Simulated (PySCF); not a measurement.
**Single-point calculation of GaH3**

- system: GaH3
- method: RKS BHLYP-D4/def2-TZVPP, density fitting (PySCF 2.14.0)

The geometry comes from this level: PBE0-D4/def2-TZVP.

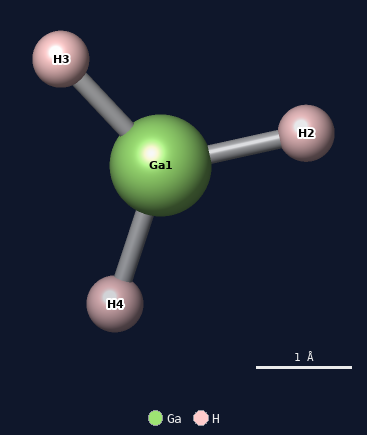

*The input geometry (ball-and-stick view, seen at a tilt; atoms are numbered from 1 in the order of the input). Sticks mark near contacts.*

Bond lengths as drawn: Ga–H 1.57 Å.

Key numbers

- outcome: converged
- total energy: −52425.3127 eV
- dispersion energy: −0.0428 eV
- hardware: 4 threads of Arm Neoverse V1, 23 GiB of memory available, shared host
- wall time: 2 s (CPU time 4.9 s)
- peak memory: 0.38 GiB

Input file
```python
import json, numpy as np
from pyscf import gto, scf, dft, mp, cc
EV, BOHR = 27.211386245988, 0.529177210903
mol = gto.M(atom="""
Ga -0.996942 0.345868 -0.762121
H -0.169458 -0.075798 -2.026422
H -0.904987 1.814441 -0.219116
H -1.915269 -0.701087 -0.041109
""", basis="def2-tzvpp", charge=0, spin=0, max_memory=7225, verbose=0)
def mean_field(mol, dm=None):
    mf = dft.RKS(mol, xc="bhandhlyp").density_fit()
    mf.conv_tol = 1e-9; mf.grids.level = 4
    mf.kernel(dm0=dm)
    if not mf.converged: mf = mf.newton().run(mf.mo_coeff, mf.mo_occ)
    assert mf.converged
    return mf
def d4(mol):
    from pyscf.dispersion.dftd4 import DFTD4Dispersion
    real = gto.M(atom=[(mol.atom_pure_symbol(i), mol.atom_coord(i)) for i in range(4)], unit='B', charge=mol.charge, spin=None, basis='def2-svp', verbose=0)
    r = DFTD4Dispersion(real, xc="bhlyp", atm=True).get_dispersion(grad=True); return r["energy"], r["gradient"]
def energy_and_gradient(mol, dm=None):
    mf = mean_field(mol, dm); e, g = d4(mol)
    return mf, (mf.e_tot + e) * EV, (mf.nuc_grad_method().kernel()[:4] + g) * EV / BOHR
out = {}
mf = mean_field(mol); e = d4(mol)[0]
out.update(energy=(mf.e_tot + e) * EV, converged=True, dispersion=e * EV)
out['s2'] = mf.spin_square()[0]; out['nelec'] = mol.nelec
print(f"Total energy {out['energy']:.6f} eV, <S^2> {out['s2']:.4f}")
json.dump(out, open("out.json", "w"), default=float)
```

Launch command:
```bash
OMP_NUM_THREADS=4 python run.py
```

Log
```
Total energy -52425.312673 eV, <S^2> 0.0000
```
